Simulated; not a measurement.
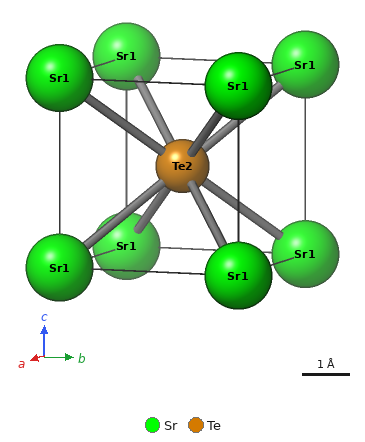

Fig. 1: The structure (ball-and-stick view of the cell of the calculation, seen slightly off an axis; atoms are numbered from 1 in the order of the input). An atom can appear more than once, as a periodic image. Near neighbours in the periodic cell (some may lie outside the picture): Sr has 8 Te at 3.53 Å; Te has 8 Sr at 3.53 Å.

## SrTe: single-point calculation

The run: single-point calculation of SrTe (Pm-3m, 2 atoms in the cell). Method and program: DFT, LDA, plane waves, PAW, no spin polarisation.

The structure was built on a prototype by a generator. The geometry comes from this level: r2SCAN. It belongs to a series of runs on one base structure; here: drawn settings. Figures and captions count atoms from 1; the log counts them from 0 in places.

### Log
```
Engine: dft, aarch64-unknown-linux-gnu
Pseudopotentials: kind: paw
Pseudopotential: Sr, paw, valence charge 10, recommended cutoff 420 eV (normal), Sr.paw
Pseudopotential: Te, paw, valence charge 16, recommended cutoff 420 eV (normal), Te.paw
Functional definition: SPW92
  exchange = slater_x
  correlation = pw_c
Crystal: 2 atoms, lattice volume = 67.866 Å³
Basis set: ecut = 420 eV, 1357 PW (Γ)
Bands: 17, of which v1, the nominal top of the filled ones, is band 13 counted from 1 (12 counted from 0)
Symmetry: 48 space group operations
Space group: Pm-3m (ITA 221), of the structure as read, at distance tolerance 4.1e-5 Å
k-points: 10 of 64
Non-local potential: Sr, projectors of the file, l = 0: 3, l = 1: 2, l = 2: 2
Non-local potential: Te, projectors of the file, l = 0: 2, l = 1: 2, l = 2: 2, l = 3: 2
PAW form: soft (Blöchl's): semilocal exchange-correlation on the pseudo side does not see the compensation charge
PAW frozen core: Sr, regenerated for the run's functional, and the local potential with it (the file was generated under x = pbe(κ = 0.804, μ = 0.2195149727645171), c = pbe(β = 0.06672455060314922))
PAW frozen core: Te, regenerated for the run's functional, and the local potential with it (the file was generated under x = pbe(κ = 0.804, μ = 0.2195149727645171), c = pbe(β = 0.06672455060314922))
PAW one-centre angular grid: Sr, 110 points (default); XC on 64 Gauss nodes
PAW one-centre angular grid: Te, 590 points (default); XC on 64 Gauss nodes
Initial density: superposition of atomic densities (neutral atoms: chi_scale 0, normalization atom), corrected by the library's trained network
Initial wavefunctions: pseudopotential atomic-orbital guess
Functional: x = slater, c = lda
SCF iter   1: F=—  HF=-10274.535641 eV  |F-HF|=—  |Δ(HF+E_count)|=         —  Δρ=4.61e-3  dr2=5.91e-3  ethr=1.77e-3  ⟨swp⟩=6.2  Hψ=866  notcnv=0  defer=13
preconditioner: auto → Resta (q_TF=auto, 2.325 Å⁻¹)  ε∞=4.0  [insulator: Δε(μ)=0.349 eV  Ē_g=7.387 eV  n_scr=18 (ndim 8)  ℏωp=12.7 eV  f_vac=0.000  ε∞_Penn≈4.0]
SCF iter   2: F=—  HF=-10274.534578 eV  |F-HF|=—  |Δ(HF+E_count)|=   1.06e-3  Δρ=2.31e-3  dr2=1.33e-3  ethr=2.27e-5  ⟨swp⟩=2.4  Hψ=342  notcnv=0  defer=18
SCF iter   3: F=—  HF=-10274.534520 eV  |F-HF|=—  |Δ(HF+E_count)|=   5.85e-5  Δρ=2.99e-4  dr2=5.04e-5  ethr=5.13e-6  ⟨swp⟩=2.9  Hψ=320  notcnv=0  defer=18
SCF iter   4: F=—  HF=-10274.534520 eV  |F-HF|=—  |Δ(HF+E_count)|=   1.67e-7  Δρ=8.03e-5  dr2=6.93e-6  ethr=1.94e-7  ⟨swp⟩=2.1  Hψ=292  notcnv=0  defer=14
SCF iter   5: F=—  HF=-10274.534521 eV  |F-HF|=—  |Δ(HF+E_count)|=   1.50e-6  Δρ=2.18e-5  dr2=7.28e-7  ethr=2.67e-8  ⟨swp⟩=2.5  Hψ=256  notcnv=0  defer=7
SCF iter   6: F=—  HF=-10274.534516 eV  |F-HF|=—  |Δ(HF+E_count)|=   5.53e-6  Δρ=7.05e-6  dr2=6.20e-8  ethr=2.80e-9  ⟨swp⟩=2.0  Hψ=197  notcnv=0  defer=5
SCF iter   7: F=—  HF=-10274.534516 eV  |F-HF|=—  |Δ(HF+E_count)|=   1.18e-8  Δρ=1.59e-6  dr2=2.57e-9  ethr=2.39e-10  ⟨swp⟩=2.4  Hψ=302  notcnv=0  defer=5
SCF iter   8: F=—  HF=-10274.534516 eV  |F-HF|=—  |Δ(HF+E_count)|=  7.60e-10  Δρ=3.78e-7  dr2=2.00e-10  ethr=9.90e-12  ⟨swp⟩=2.4  Hψ=286  notcnv=0  defer=5
SCF iter   9: F=-10274.534516 eV  HF=-10274.534516 eV  |F-HF|=7.28e-12  |Δ(HF+E_count)|=  7.64e-11  Δρ=6.36e-8  dr2=6.03e-12  ethr=1.00e-12  ⟨swp⟩=5.2  Hψ=888  notcnv=0
SCF 1 converged in 9 iterations: F = -10274.534516 eV  dr2 = 6.03e-12
  greatest PAW one-centre occupation: 0.999 electrons in one spin orbital (limit 2), on the Te atom at site 1 (counted from 0), in its partial waves of l = 2
NSCF: frozen V_eff on 10 k-points
SCF converged after 9 iterations
Free energy (F): -10274.534516 eV
Harris-Foulkes:  -10274.534516 eV  (|F-HF|=7.28e-12)
Internal energy: -10274.534516 eV  (E = F + TS)
E sigma→0 (E₀):  -10274.534516 eV
Fermi energy:    8.523614 eV
--- Per-component energies (eV) ---
  E_band       = -350.279109
  E_kinetic    = 427.009038
  E_local      = -1944.609026  (includes V_loc(G=0)·N_el)
  E_nonlocal   = -98.641278
  E_hartree    = 980.105854
  E_xc         = -295.761931
  E_vxc        = -267.156027  (∫ρ·V_xc dr)
  E_paw        = -7107.751446  (= ΣΔE_a)
  E_vpaw       = -427.093255  (= ΣTr[D̂ρ^β])
  E_aug_tail   = -0.000186  (compensation charges beyond the density's cutoff)
  E_ewald      = -2235.858338
  E_core_change = 0.972797  (= ΣΔE_core)
  E_smearing   = -0.000000  (= −TS)
  E_closure    = 0.000000  (closes the sum)
  Σ components = -10274.534516   (vs F -10274.534516, Δ=0.00e0)
--- Band table (eV; the first three rows and the last of 10) ---
  k-point 0: bands = ["-27.3827", "-27.3208", "-27.3208", "-27.3208", "-27.3185", "-27.3185", "-9.3315", "-9.3315", "-9.3315", "-2.6245", "7.8019", "7.8019", "7.8019", "9.3109", "9.3109", "9.9890", "13.0873"]
  k-point 1: bands = ["-27.3780", "-27.3212", "-27.3212", "-27.3208", "-27.3184", "-27.3168", "-9.4394", "-9.3211", "-9.3211", "-2.3080", "5.4946", "7.6812", "7.6812", "9.6742", "10.5905", "12.2784", "13.2433"]
  k-point 2: bands = ["-27.3733", "-27.3216", "-27.3216", "-27.3207", "-27.3184", "-27.3152", "-9.5432", "-9.3106", "-9.3106", "-1.9390", "4.1927", "7.5543", "7.5543", "10.2019", "12.5416", "13.4188", "13.4419"]
  k-point 9: bands = ["-27.3554", "-27.3223", "-27.3223", "-27.3223", "-27.3135", "-27.3135", "-9.4599", "-9.4599", "-9.4599", "-1.2790", "5.2321", "5.2321", "5.2321", "11.7883", "11.7883", "11.7883", "14.6829"]
```

### File optics_head.txt
```
# E[eV]	eps2_xx	eps2_yy	eps2_zz	eps2_xy	eps2_xz	eps2_yz	eps1_xx	eps1_yy	eps1_zz	eps1_xy	eps1_xz	eps1_yz	loss_summed_bands_xx	loss_summed_bands_yy	loss_summed_bands_zz	eps1_completed_xx	eps1_completed_yy	eps1_completed_zz	eps2_completed_xx	eps2_completed_yy	eps2_completed_zz	loss_completed_xx	loss_co
# format = dft-optics/6
# eps_inf(xx yy zz) = 11.293427 11.293427 11.293427
# eps_inf_bands = all
# eps_inf_summed_bands(xx yy zz) = 11.282631 11.282631 11.282631
# eps_inf_completed(xx yy zz) = 11.293427 11.293427 11.293427
# k_sum = mesh_points (output.optics.kdotp_interpolation: off)
# eps_inf_relative_error = 0.4588
# f_sum_n_eff(xx yy zz) = 25.414698 25.414698 25.414698 of n_electrons = 26.000000
# f_sum_n_eff_momentum_only(xx yy zz) = 17.122902 17.122902 17.122902
# loss_f_sum_n_eff(xx yy zz) = 26.926412 26.926412 26.926412
# perfect_screening_sum(xx yy zz) = 0.911368 0.911368 0.911368
# perfect_screening_sum_on_rows(xx yy zz) = 0.911712 0.911712 0.911712
# the maxima of the summed bands' own loss function (the loss_summed_bands columns) are measured between the rows too: peak_sampling_summed_bands says what part of their heights the rows count for, and missed_extrema_summed_bands lists those of which they count for under four fifths, the half width
# peak_sampling_summed_bands_xx(least_part_sampled least_sampled_at_ev n_extrema n_missed) = 9.407466e-1 7.5154202219621595 7 0
# peak_sampling_summed_bands_yy(least_part_sampled least_sampled_at_ev n_extrema n_missed) = 9.407466e-1 7.515420221962159 7 0
# peak_sampling_summed_bands_zz(least_part_sampled least_sampled_at_ev n_extrema n_missed) = 9.407466e-1 7.515420221962157 7 0
# peak_sampling_completed and missed_extrema_completed say the same of the loss function that is bounded in the bands left out (the loss_completed columns), of its maxima between two points that are bounded alone
# peak_sampling_completed_xx(least_part_sampled least_sampled_at_ev n_extrema n_missed) = 9.399397e-1 7.514827181071288 7 0
# peak_sampling_completed_yy(least_part_sampled least_sampled_at_ev n_extrema n_missed) = 9.399397e-1 7.514827181071288 7 0
# peak_sampling_completed_zz(least_part_sampled least_sampled_at_ev n_extrema n_missed) = 9.399397e-1 7.514827181071286 7 0
# n_bands = 66
# n_bands_set_by = photon_energy
# the loss_summed_bands columns' heights are not shown to be converged in n_bands (drawn for output.optics.bands)
# valid_up_to_ev = 37.846630
# least_direct_gap_ev = 3.113492e-1 at k(fractional) = 0.000000 -0.500000 -0.500000, k_point = 5, channel = 0, bands = 12 13 (counted from 0)
# evaluated_top_ev = 79.800000
# all_electron_strengths = true
# band_completion = completed
# the eps1, eps2 and loss_summed_bands columns, and eps_inf_summed_bands or eps1_interband_at_0, are the summed bands' own on every row. eps_inf is eps_inf_completed where that is given along all three axes. loss_summed_bands is the loss function of that eps1 and eps2 (beside carriers the total's).
# response = whole
# tolerance = 0.01
# method = lanczos_chains
# lanczos_steps = 5
# chains_run = together
# ended_by = wanted_rows_settled
# boundable_up_to_ev = 38.296620
# wanted_up_to_ev = 29.878701
# the run works to bound the rows up to wanted_up_to_ev and no higher ones, so that a peak of the completed columns over that energy may read nan with no warning: a higher spectra_wanted_up_to under output.optics.bands (a deck at auto types it in the place of auto) has the run work for it too
# bound_at_0(xx yy zz) = bounded bounded bounded
# rows_by_bound_xx(bounded bounds_too_wide limited_by_band_error limited_by_mesh_spread above_boundable_range not_finite) = 48 0 0 0 0 0
# rows_by_bound_yy(bounded bounds_too_wide limited_by_band_error limited_by_mesh_spread above_boundable_range not_finite) = 48 0 0 0 0 0
# rows_by_bound_zz(bounded bounds_too_wide limited_by_band_error limited_by_mesh_spread above_boundable_range not_finite) = 48 0 0 0 0 0
# bounded_ranges_ev_xx = 0.600000-10.000000
# bounded_ranges_ev_yy = 0.600000-10.000000
# bounded_ranges_ev_zz = 0.600000-10.000000
```

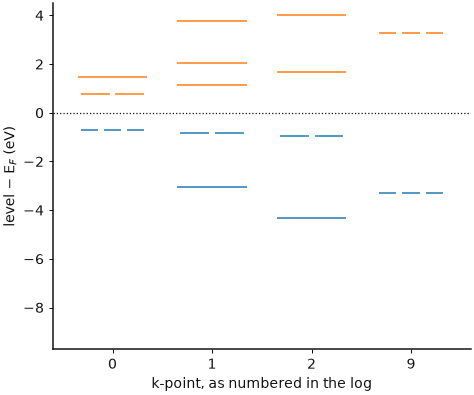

Fig. 2: Kohn–Sham levels near the Fermi level (dotted) at the few k-points that the log prints; levels within 0.02 eV of each other stand side by side. Among these points the highest filled and lowest empty levels are 1.51 eV apart; the gap on the full mesh, 0.31 eV, has an edge at a point that isn't printed.

The run was set up as follows.

### The input
```yaml
crystal:
  lattice:
    - [4.078968995, 0.0, 0.0]
    - [0.0, 4.078968995, 0.0]
    - [0.0, 0.0, 4.078968995]
  atoms:
    - { symbol: Sr, position: [0.0, 0.0, 0.0] }
    - { symbol: Te, position: [0.5, 0.5, 0.5] }
kpoints:
  mp_grid: { grid: [4, 4, 4] }
hamiltonian:
  xc: lda
scf:
  occupations: { method: fixed }
output:
  optics:
    e_range: [0.5, 10]
    de: 0.2
    sigma: 0.15
    scissors: 0.6
    scheme: fermi_dirac
    bands: auto
    kdotp_interpolation: "off"
```

Launched with:
```bash
dft run input.yaml --threads 4 --pin off --max-ram 3686MiB --backend cpu --events-out ev --progress --plain --runs-dir out
```

### Summary

```tsv
quantity	value
outcome	converged
space group (tolerance 0.01 Å)	Pm-3m (221)
electrons treated	26
free energy	−10274.5345 eV
Fermi energy	8.524 eV
gap on the k-point mesh	0.31 eV
hardware	4 threads of Arm Neoverse V2, 24 GiB of memory available, shared host
wall time	2 s (CPU time 6.3 s)
peak memory	0.35 GiB
```

Settings chosen away from the usual ones: drawn settings.
